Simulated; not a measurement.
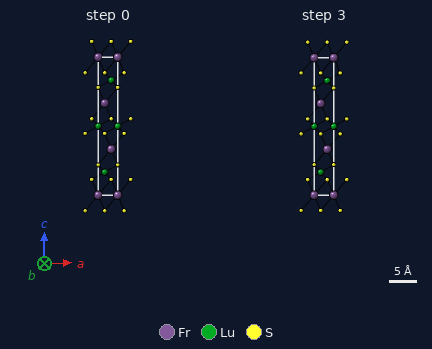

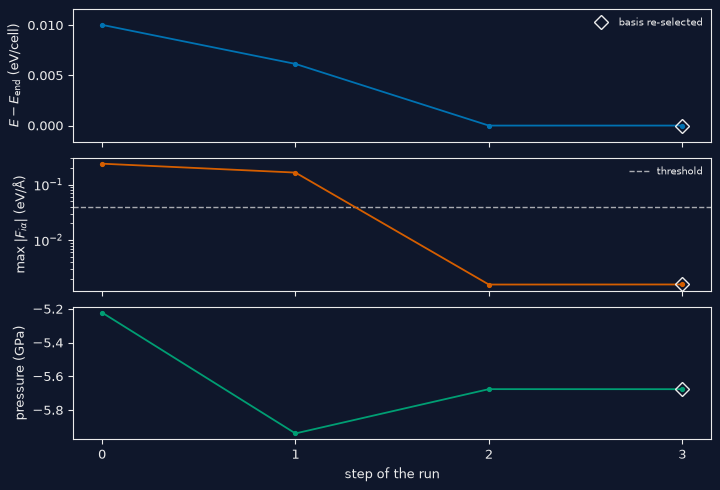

First and last geometry of a relaxation of a crystal of FrLuS2 (built on the CsLuS2-type type) (coarse preliminary run), with the history of the run. Style: ball-and-stick. Shown: the conventional cell (3 times the calculation's cell), along the b axis. Lengths and directions refer to the drawn axes.

Case: volume 32.896 Å^3/atom.

Computed with DFT PBEsol, scalar-relativistic, plane waves, PAW. Settings: plane-wave cutoff 600 eV; k-point mesh 6 × 6 × 6; occupations gaussian; smearing width 0.05 eV; no spin polarisation; cell relaxed at fixed volume; force threshold 0.04 eV/Å; at most 40 steps.

### Read the history and describe the run.

It converged. Over 2 accepted moves (3 points after the start) the energy falls by 10.0 meV per cell of the calculation. The largest force component goes from 0.24 to 0.0016 eV/Å. The pressure goes from −5.22 to −5.68 GPa. At 1 point the geometry stayed and the basis and grid were re-selected for the new cell (energy shift of less than 0.05 meV per cell of the calculation at most each time). The largest moves relative to the cell, 0.039 Å, are those of S atoms. Lu and Fr stay in place. The drawn cell changes at constant volume: a = b 4.206 → 4.215 Å (+0.2 %), c 25.763 → 25.659 Å (−0.4 %). Some distances before and after: Fr–S 3.806 → 3.771 Å, Lu–S 2.785 → 2.805 Å. The space group stays R-3m (No. 166). Cost: 21 s on 4 threads of Arm Neoverse V1, with other jobs on the host, peak memory 0.9 GiB.
